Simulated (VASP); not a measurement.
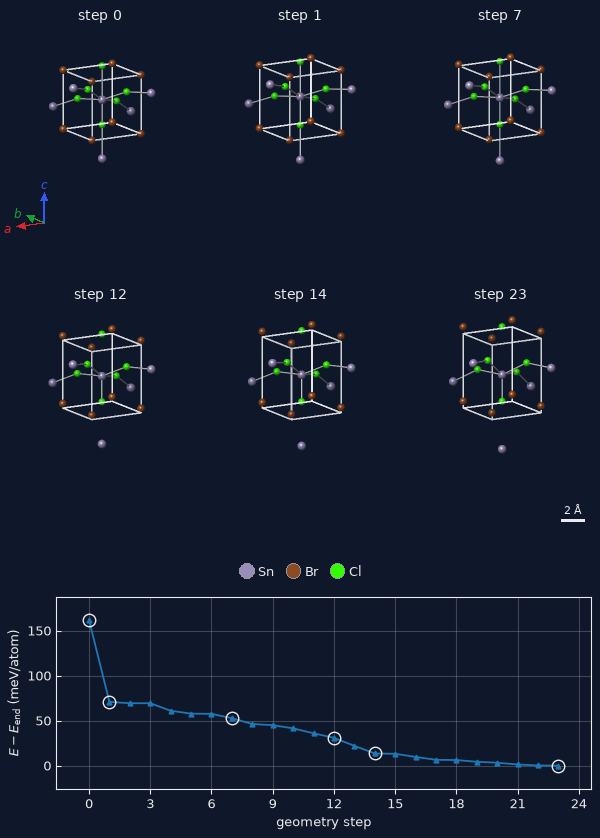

Frames of a relaxation of solid SnBrCl3 (a generated structure, set up in P4mm), marked on the history of the run. A ball-and-stick model of the cell of the calculation, seen from a free direction.

The run lets cell and atoms move.

Theory: Kohn-Sham DFT of a periodic cell, PBE, VASP PAW PBE potentials, recommended in VASP.

The input:
```
SYSTEM = SnBrCl3
PREC = Normal
ENCUT = 520
EDIFF = 1E-4
ISMEAR = 0
SIGMA = 0.15
LREAL = .FALSE.
LASPH = .TRUE.
NELM = 60
ALGO = Fast
ISIF = 3
LWAVE = .FALSE.
LCHARG = .FALSE.
GGA = PE
IBRION = 2
NSW = 24
EDIFFG = -0.08
```

Run as
```bash
cat potpaw_PBE.64/Sn_d/POTCAR potpaw_PBE.64/Br/POTCAR potpaw_PBE.64/Cl/POTCAR > POTCAR
mpirun -np 1 vasp_std > vasp.out
```

Q: Describe the path.

A: The relaxation stopped without meeting its thresholds, so the last structure isn't shown to be converged. Over 23 geometry steps the energy falls by 162 meV per atom. The largest force component goes from 1.7 to 0.19 eV/Å. The pressure goes from 7.18 to 0.22 GPa. The largest move relative to the cell is that of the Br atom, 0.60 Å along +c. By element the largest moves are Br 0.60 Å, Sn 0.39 Å, Cl 0.14 Å. Cell: a = b 4.954 → 4.953 Å (0.0 %), c 5.272 → 6.665 Å (+26.4 %). Volume +26.4 %. Among the contacts that change: Cl–Sn 3.031 → 4.295 Å, Cl–Sn 2.242 → 2.370 Å, Cl–Sn 2.510 → 2.592 Å. Among the angles between lasting bonds that change: Cl–Sn–Cl 161.4° → 145.6°, Sn–Cl–Sn 161.4° → 145.6°, Cl–Sn–Cl 99.3° → 107.2°. The space group stays P4mm (No. 99). The volume changes by over a tenth within one run on a fixed set of plane waves, so the end point should be relaxed again from the new cell. From step 0 to 1: a Cl atom moves most (0.09 Å), volume +17.7 %, energy −91.0 meV per atom. From step 1 to 7: the Sn atom moves most (0.09 Å), volume +1.5 %, energy −18.2 meV per atom. From step 7 to 12: the Br atom moves most (0.26 Å), volume −2.5 %, energy −21.7 meV per atom. From step 12 to 14: the Br atom moves most (0.07 Å), volume +6.0 %, energy −17.4 meV per atom. From step 14 to 23: the Sn atom moves most (0.15 Å), volume +2.2 %, energy −13.5 meV per atom.

| step | E − E(0), meV/atom | largest force component, eV/Å | pressure, GPa | volume, Å³/atom |
| --- | --- | --- | --- | --- |
| 0 | 0.00 | 1.7245 | 7.18 | 25.878 |
| 1 | -90.99 | 0.7061 | -0.09 | 30.465 |
| 2 | -92.43 | 0.5854 | 0.58 | 29.750 |
| 3 | -92.44 | 0.6458 | 0.44 | 29.869 |
| 4 | -100.80 | 0.4479 | -0.10 | 30.459 |
| 5 | -104.03 | 0.2979 | -0.38 | 30.972 |
| 6 | -104.27 | 0.2746 | -0.43 | 31.129 |
| 7 | -109.14 | 0.2968 | -0.09 | 30.918 |
| 8 | -115.55 | 0.7082 | 1.04 | 30.278 |
| 9 | -116.82 | 0.7341 | 0.92 | 30.276 |
| 10 | -120.32 | 0.6723 | 1.04 | 30.269 |
| 11 | -125.88 | 0.7017 | 1.34 | 30.246 |
| 12 | -130.88 | 0.7446 | 2.10 | 30.158 |
| 13 | -139.79 | 0.3769 | 1.47 | 30.745 |
| 14 | -148.32 | 0.6309 | 0.39 | 31.981 |
| 15 | -148.64 | 0.7061 | 0.19 | 32.241 |
| 16 | -152.12 | 0.5571 | 0.11 | 32.606 |
| 17 | -155.35 | 0.0774 | -0.48 | 33.719 |
| 18 | -155.60 | 0.2000 | -0.57 | 33.502 |
| 19 | -157.53 | 0.0961 | -0.27 | 33.298 |
| 20 | -158.59 | 0.2889 | 0.01 | 33.068 |
| 21 | -160.51 | 0.1730 | -0.01 | 32.933 |
| 22 | -161.65 | 0.2235 | 0.34 | 32.591 |
| 23 | -161.86 | 0.1873 | 0.22 | 32.697 |

Limits of the set-up: layers or molecules are held without a dispersion correction, so their spacing is unreliable.

Timing: the PBE cell relaxation behind this (5 atoms in its input) lasted 1.9 min of wall time on one MPI rank of AMD EPYC 9R45 (Zen 5). The host was shared with other jobs.
